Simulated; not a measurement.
# Re(0001) with 2 layers of random Re-Mo, 2x2: scattering by chemical disorder

Wanted: resistance against the alloy's length, first Re(0001) with 2 layers of random Re-Mo, 2x2.

Main program and level: unnamed code; plane-wave DFT, PBE, PAW files; ballistic transport by layer matching (Landauer), zero bias; PAW set soft_1.

## 1. The starting structure

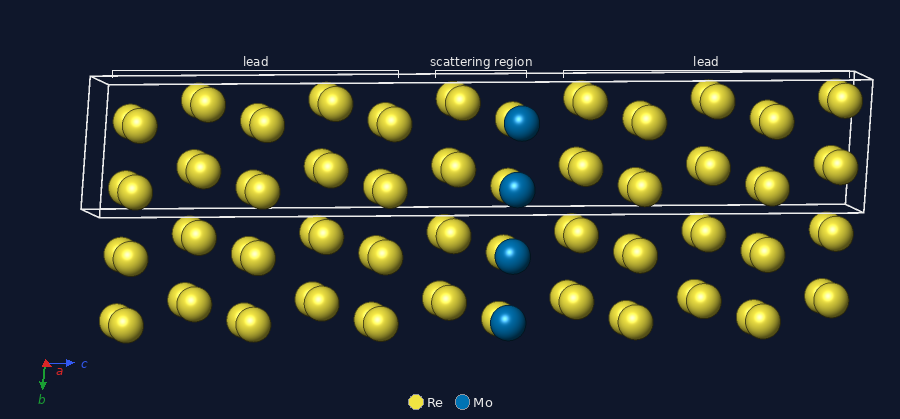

Start, viewed from the side, with the c axis across the page; rhenium yellow, molybdenum blue. 1×2×1 cells are drawn.

The cell holds 48 atoms: 46 Re and 2 Mo. Cell: a = 5.522 Å, b = 5.522 Å, c = 26.749 Å, α = 90.0°, β = 90.0°, γ = 120.0°. It derives from Re. Regions: lead, 40 atoms (40 Re); scattering region, 8 atoms (6 Re and 2 Mo). The structure is stacked along c, and the current runs across the ab planes.

## 2. With 2 alloy layers

In 2 layers a share of 0.25 of the sites is given to Mo at random. The layers about the cell's end stay perfect and serve as the lead. Energies from -0.05 to 0.05 eV in steps of 0.05 eV are too few for the program's thermal sum, so it prints no conductance; for a metal the transmission near the Fermi level serves, at a fraction of the cost.

File input.yaml:

```yaml
crystal:
  lattice:
    - [5.5216, 0.0, 0.0]
    - [-2.7608, 4.7818458695, 0.0]
    - [0.0, 0.0, 26.7492]
  atoms:
    - { symbol: Re, position: [0.1666666667, 0.3333333333, 0.0416666667] }
    - { symbol: Re, position: [0.1666666667, 0.8333333333, 0.0416666667] }
    - { symbol: Re, position: [0.6666666667, 0.3333333333, 0.0416666667] }
    - { symbol: Re, position: [0.6666666667, 0.8333333333, 0.0416666667] }
    - { symbol: Re, position: [0.3333333333, 0.1666666667, 0.125] }
    - { symbol: Re, position: [0.3333333333, 0.6666666667, 0.125] }
    - { symbol: Re, position: [0.8333333333, 0.1666666667, 0.125] }
    - { symbol: Re, position: [0.8333333333, 0.6666666667, 0.125] }
    - { symbol: Re, position: [0.1666666667, 0.3333333333, 0.2083333333] }
    - { symbol: Re, position: [0.1666666667, 0.8333333333, 0.2083333333] }
    - { symbol: Re, position: [0.6666666667, 0.3333333333, 0.2083333333] }
    - { symbol: Re, position: [0.6666666667, 0.8333333333, 0.2083333333] }
    - { symbol: Re, position: [0.3333333333, 0.1666666667, 0.2916666667] }
    - { symbol: Re, position: [0.3333333333, 0.6666666667, 0.2916666667] }
    - { symbol: Re, position: [0.8333333333, 0.1666666667, 0.2916666667] }
    - { symbol: Re, position: [0.8333333333, 0.6666666667, 0.2916666667] }
    - { symbol: Re, position: [0.1666666667, 0.3333333333, 0.375] }
    - { symbol: Re, position: [0.1666666667, 0.8333333333, 0.375] }
    - { symbol: Re, position: [0.6666666667, 0.3333333333, 0.375] }
    - { symbol: Re, position: [0.6666666667, 0.8333333333, 0.375] }
    - { symbol: Re, position: [0.3333333333, 0.1666666667, 0.4583333333] }
    - { symbol: Re, position: [0.3333333333, 0.6666666667, 0.4583333333] }
    - { symbol: Re, position: [0.8333333333, 0.1666666667, 0.4583333333] }
    - { symbol: Re, position: [0.8333333333, 0.6666666667, 0.4583333333] }
    - { symbol: Re, position: [0.1666666667, 0.3333333333, 0.5416666667] }
    - { symbol: Re, position: [0.1666666667, 0.8333333333, 0.5416666667] }
    - { symbol: Mo, position: [0.6666666667, 0.3333333333, 0.5416666667] }
    - { symbol: Mo, position: [0.6666666667, 0.8333333333, 0.5416666667] }
    - { symbol: Re, position: [0.3333333333, 0.1666666667, 0.625] }
    - { symbol: Re, position: [0.3333333333, 0.6666666667, 0.625] }
    - { symbol: Re, position: [0.8333333333, 0.1666666667, 0.625] }
    - { symbol: Re, position: [0.8333333333, 0.6666666667, 0.625] }
    - { symbol: Re, position: [0.1666666667, 0.3333333333, 0.7083333333] }
    - { symbol: Re, position: [0.1666666667, 0.8333333333, 0.7083333333] }
    - { symbol: Re, position: [0.6666666667, 0.3333333333, 0.7083333333] }
    - { symbol: Re, position: [0.6666666667, 0.8333333333, 0.7083333333] }
    - { symbol: Re, position: [0.3333333333, 0.1666666667, 0.7916666667] }
    - { symbol: Re, position: [0.3333333333, 0.6666666667, 0.7916666667] }
    - { symbol: Re, position: [0.8333333333, 0.1666666667, 0.7916666667] }
    - { symbol: Re, position: [0.8333333333, 0.6666666667, 0.7916666667] }
    - { symbol: Re, position: [0.1666666667, 0.3333333333, 0.875] }
    - { symbol: Re, position: [0.1666666667, 0.8333333333, 0.875] }
    - { symbol: Re, position: [0.6666666667, 0.3333333333, 0.875] }
    - { symbol: Re, position: [0.6666666667, 0.8333333333, 0.875] }
    - { symbol: Re, position: [0.3333333333, 0.1666666667, 0.9583333333] }
    - { symbol: Re, position: [0.3333333333, 0.6666666667, 0.9583333333] }
    - { symbol: Re, position: [0.8333333333, 0.1666666667, 0.9583333333] }
    - { symbol: Re, position: [0.8333333333, 0.6666666667, 0.9583333333] }
kpoints:
  mp_grid: { grid: [5, 5, 1] }
hamiltonian:
  xc: pbe
  pseudopotentials: { kind: paw, paw: { folder: soft_1 } }
scf:
  occupations: { method: fermi_dirac, width: 0.1 }
output:
  transmission:
    leads: [[0, 8]]
    kmesh: [10, 10]
    e_range: [-0.05, 0.05]
    de: 0.05
  write_potential: true
  write_density: true
  volumetric_format: npy
```

Started as:

```sh
dft run input.yaml --threads 4 --pin off --max-ram 15360MiB --backend cpu --events-out ev --progress --plain --runs-dir out
```

Numbers of over 12 decimals in the logs are rounded to 6 here.

Log:

```text
Engine: dft, x86_64-unknown-linux-gnu
Pseudopotentials: kind: paw
Pseudopotential: Re, paw, valence charge 15, recommended cutoff 420 eV (normal), soft_1/Re.paw
Pseudopotential: Mo, paw, valence charge 14, recommended cutoff 420 eV (normal), soft_1/Mo.paw
Functional definition: PBE
  parameter kappa = 0.804
  parameter beta = 0.066725
  exchange = pbe_x(kappa = kappa, mu = beta*pi^2/3)
  correlation = pbe_c(beta = beta)
Crystal: 48 atoms, lattice volume = 706.271 Å³
Basis set: ecut = 420 eV, 13787 PW (Γ)
Bands: 431, of which v1, the nominal top of the filled ones, is band 359 counted from 1 (358 counted from 0)
Symmetry: 8 space group operations
Space group: Pmm2 (ITA 25), of the structure as read, at distance tolerance 8.9e-5 Å
k-points: 9 of 25 (time reversal used)
Non-local potential: Re, projectors of the file, l = 0: 3, l = 1: 2, l = 2: 2, l = 3: 1
Non-local potential: Mo, projectors of the file, l = 0: 3, l = 1: 2, l = 2: 2, l = 3: 1
PAW form: soft (Blöchl's): semilocal exchange-correlation on the pseudo side does not see the compensation charge
PAW one-centre angular grid: Re, 590 points (default); XC on 64 Gauss nodes
PAW one-centre angular grid: Mo, 590 points (default); XC on 64 Gauss nodes
Initial density: superposition of atomic densities (chi_scale 0.1, normalization cell, long waves of neutral atoms (reshape's long-wave potential 2.18 eV rms, cloud 3.05 Å wide))
Initial wavefunctions: pseudopotential atomic-orbital guess
Functional: x = pbe(κ = 0.804, μ = 0.219515), c = pbe(β = 0.066725)
SCF iter   1: F=—  HF=-509915.120054 eV  |F-HF|=—  |Δ(HF+E_count)|=         —  Δρ=7.80e-2  dr2=1.86e2  ethr=3.10e-3  ⟨swp⟩=5.0  Hψ=11712  notcnv=0
preconditioner: auto → Kerker (q_TF=auto, 2.736 Å⁻¹)  [metal: Δε(μ)=0.012 eV  Ē_g=5.657 eV  σ=0.100 eV  W_gap=0.03  n_scr=268 (ndim 8)  ℏωp=25.5 eV  f_vac=0.000  D(μ)=39.44/eV (n_scr^D=380)]
SCF iter   2: F=—  HF=-509903.173255 eV  |F-HF|=—  |Δ(HF+E_count)|=    1.19e1  Δρ=4.22e-2  dr2=4.36e1  ethr=3.10e-3  ⟨swp⟩=2.1  Hψ=6476  notcnv=0  defer=194
SCF iter   3: F=—  HF=-509899.300282 eV  |F-HF|=—  |Δ(HF+E_count)|=    3.87e0  Δρ=1.00e-2  dr2=2.19e0  ethr=3.10e-3  ⟨swp⟩=3.3  Hψ=8678  notcnv=0  defer=194
SCF iter   4: F=—  HF=-509899.249196 eV  |F-HF|=—  |Δ(HF+E_count)|=   5.11e-2  Δρ=5.81e-3  dr2=7.72e-1  ethr=3.05e-4  ⟨swp⟩=2.6  Hψ=7575  notcnv=0  defer=154
SCF iter   5: F=—  HF=-509899.205222 eV  |F-HF|=—  |Δ(HF+E_count)|=   4.40e-2  Δρ=2.58e-3  dr2=1.46e-1  ethr=1.08e-4  ⟨swp⟩=1.7  Hψ=3874  notcnv=0  defer=154
SCF iter   6: F=—  HF=-509899.194957 eV  |F-HF|=—  |Δ(HF+E_count)|=   1.03e-2  Δρ=5.80e-4  dr2=7.26e-3  ethr=2.03e-5  ⟨swp⟩=2.0  Hψ=5279  notcnv=0  defer=154
SCF iter   7: F=—  HF=-509899.194422 eV  |F-HF|=—  |Δ(HF+E_count)|=   5.34e-4  Δρ=1.15e-4  dr2=2.38e-4  ethr=1.01e-6  ⟨swp⟩=2.0  Hψ=5294  notcnv=0  defer=154
SCF iter   8: F=—  HF=-509899.194379 eV  |F-HF|=—  |Δ(HF+E_count)|=   4.35e-5  Δρ=4.30e-6  dr2=3.02e-7  ethr=3.32e-8  ⟨swp⟩=2.3  Hψ=6662  notcnv=0  defer=154
SCF iter   9: F=—  HF=-509899.195967 eV  |F-HF|=—  |Δ(HF+E_count)|=   1.59e-3  Δρ=1.33e-6  dr2=1.93e-8  ethr=1.39e-11  ⟨swp⟩=10.0  Hψ=11401  notcnv=0
SCF iter  10: F=-509899.195967 eV  HF=-509899.195967 eV  |F-HF|=4.07e-10  |Δ(HF+E_count)|=   1.92e-9  Δρ=1.40e-7  dr2=2.64e-10  ethr=2.69e-12  ⟨swp⟩=1.0  Hψ=10597  notcnv=0
SCF 1 converged in 10 iterations: F = -509899.195967 eV  dr2 = 2.64e-10
  greatest PAW one-centre occupation: 1.000 electrons in one spin orbital (limit 2), on the Re atom at site 39 (counted from 0), in its partial waves of l = 0
transmission: 158 of 1550 steps passed
transmission: 311 of 1550 steps passed
[...]
transmission: 1550 of 1550 steps passed
SCF converged after 10 iterations
Free energy (F): -509899.195967 eV
Harris-Foulkes:  -509899.195967 eV  (|F-HF|=4.07e-10)
Internal energy: -509897.830856 eV  (E = F + TS)
E sigma→0 (E₀):  -509898.513412 eV
Entropy (-TS):   -1.365111 eV (-28.440 meV/atom)
Fermi energy:    23.964114 eV
--- Per-component energies (eV) ---
  E_band       = -3324.332585
  E_kinetic    = 24926.283304
  E_local      = -37028.682502  (includes V_loc(G=0)·N_el)
  E_nonlocal   = 3985.472747
  E_hartree    = 12942.709606
  E_xc         = -16764.843447
  E_vxc        = -13798.041594  (∫ρ·V_xc dr)
  E_paw        = -406837.536933  (= ΣΔE_a)
  E_vpaw       = -7294.786894  (= ΣTr[D̂ρ^β])
  E_aug_tail   = 0.002441  (compensation charges beyond the density's cutoff)
  E_ewald      = -91121.236073
  E_smearing   = -1.365111  (= −TS)
  E_closure    = -0.000000  (closes the sum)
  Σ components = -509899.195967   (vs F -509899.195967, Δ=0.00e0)
--- Band table (eV; the first three rows and the last of 9) ---
  k-point 0: bands = [... 355 lower, 24.3910, 24.3994, 24.4423, 24.5980, 24.5989, 24.6356, 24.6562, 24.6607, ... 68 higher]
  k-point 1: bands = [... 355 lower, 24.0199, 24.0928, 24.1100, 24.1812, 24.2864, 24.2913, 24.3185, 24.3395, ... 68 higher]
  k-point 2: bands = [... 355 lower, 23.5617, 23.5855, 23.6217, 23.7916, 23.8008, 23.8732, 23.9429, 23.9583, ... 68 higher]
  k-point 8: bands = [... 355 lower, 23.8243, 23.8491, 23.8549, 23.8567, 23.8741, 23.8899, 23.9219, 24.0143, ... 68 higher]
--- Transmission ---
  basis      : 235 plane waves across, 50 finite elements along
  points     : 31, standing for a mesh of 10 x 10
  energies   : 3 from -0.050000 to 0.050000 eV about the Fermi level, 0.050000 eV apart; the leads are filled to 0.000000 eV, and channels, transmission and decay are at 0.000000 eV
  crystal 0  : Re8, at the sites [0, 8], period 4.4582 Å, over 24.52 Å; its Hamiltonian steps by up to 3.4 meV
    offset         : up to 0.0000 Å between an atom of the period and one for which it stands
    channels       : 5.300000e0 a spin
    conductance    : none, the energies end too early or step too widely for 300 K: set another output.transmission.e_range or a lower de, or, where they end at an eighth of basis.ecutwfc, a higher one
  junction   : crystal 0 to crystal 0, 1.53 to 23.82 Å
    transmission   : 4.592126e0 a spin
    conductance    : none, the energies end too early or step too widely for 300 K: set another output.transmission.e_range or a lower de, or, where they end at an eighth of basis.ecutwfc, a higher one
```

Wall time 3.7 min (4 threads of Intel Xeon Platinum 8375C at 2.90GHz (Ice Lake), shared host); peak memory 6 GiB; 14 min of CPU time.

Numbers from this step:

| Property | Result |
| --- | --- |
| free energy | -509899.1960 eV |
| energy at zero smearing | -509898.5134 eV |
| Fermi energy | 23.96 eV |
| cell area | 26.40 Å² |
| transmission per spin nearest the Fermi level | 4.592 |
| open channels per spin nearest the Fermi level | 5.3 |
| step of the lead's potential | 3.4 meV |

Per spin. Transmission, zone mean against energy, zero at the Fermi level:

```csv
energy (eV),"transmission, zone mean"
-0.0500,4.58
0.0000,4.59
0.0500,4.42
```

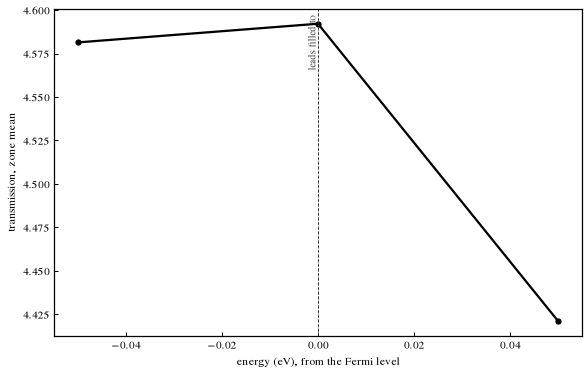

Transmission, zone mean against energy.

Per spin. The open channels, zone mean, lead by energy, zero at the Fermi level:

```csv
energy (eV),"open channels, zone mean, lead"
-0.0500,5.32
0.0000,5.3
0.0500,5.14
```

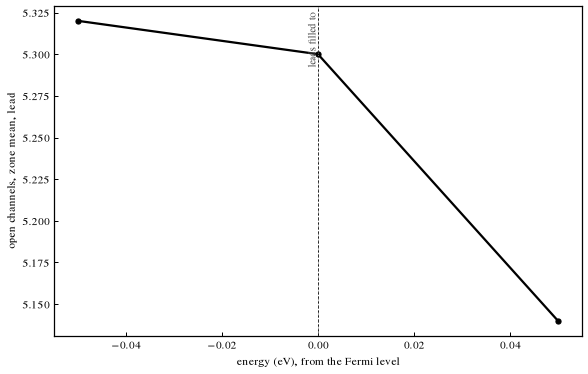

Open channels, zone mean, lead against energy.

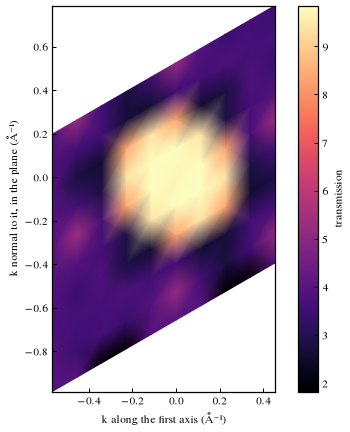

Transmission over k1 and k2. At 0.0000 eV from the Fermi level.

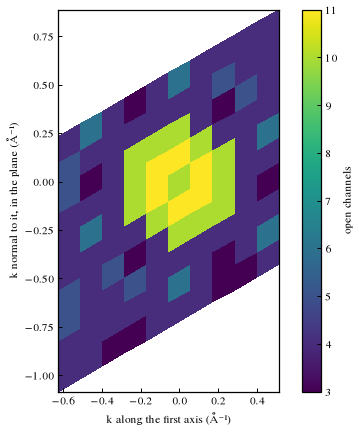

Open channels over k1 and k2. At 0.0000 eV from the Fermi level.

Over the solved energies the transmission per spin lies between 4.42 and 4.59, out of 5.25 channels of the lead on average (up to 5.32).

[end of part 1 of 2]

[Logs are printed without paths, hosts, clocks, repeated set-up lines and the standing remarks that a program may print on its own settings, such as how far it seeks lower states.]

[Hosts, paths, dates, database ids (printed as entryN), source tags and the programs' standing remarks are cut or masked in the printed files.]
